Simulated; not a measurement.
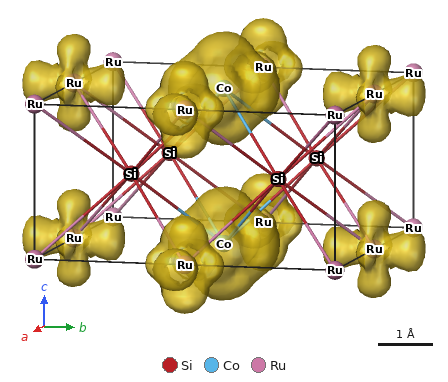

CoSi4Ru3. Isosurface of the spin density (up minus down) at +0.015 e/Å³ (yellow), seen slightly off an axis. Sticks mark near contacts.

Space group P4/mmm; a structure generated by program, which may or may not match a known phase; spin-polarised.

These are results of an electronic-structure code, DFT PBE, scalar-relativistic, plane waves, PAW, not measurements.

Core electrons are frozen (PAW), and the valence fields are smoothed inside the atomic spheres.

```
CELL_PARAMETERS angstrom
5.79519 0.00000 0.00000
0.00000 5.79519 0.00000
0.00000 0.00000 2.92405
ATOMIC_POSITIONS crystal
Si 0.74464 0.74464 0.50000
Si 0.74464 0.25536 0.50000
Si 0.25536 0.74464 0.50000
Si 0.25536 0.25536 0.50000
Co 0.50000 0.50000 0.00000
Ru 0.00000 0.00000 0.00000
Ru 0.00000 0.50000 0.00000
Ru 0.50000 0.00000 0.00000
```

Q: Describe the spin distribution.

A: The largest spin moments sit on Co: +0.6 μB in one cell of 8 atoms, with smaller moments on other sites: Ru (up to +0.06 μB): parallel main moments, as they must be, since the calculation's own cell holds one magnetic site. The cell of the calculation (8 atoms) carries 0.7 μB of net spin moment.

Timing: the PBE cell relaxation behind this (8 atoms in its input) took 24 s on 4 threads of Intel Xeon 6975P-C (Granite Rapids), with a peak memory of 1.1 GiB. The command was `dft run input.yaml --threads 4 --pin off --max-ram 8192MiB --backend cpu --events-out ev --progress --plain --runs-dir out`. The host was shared, and the program was a development build.
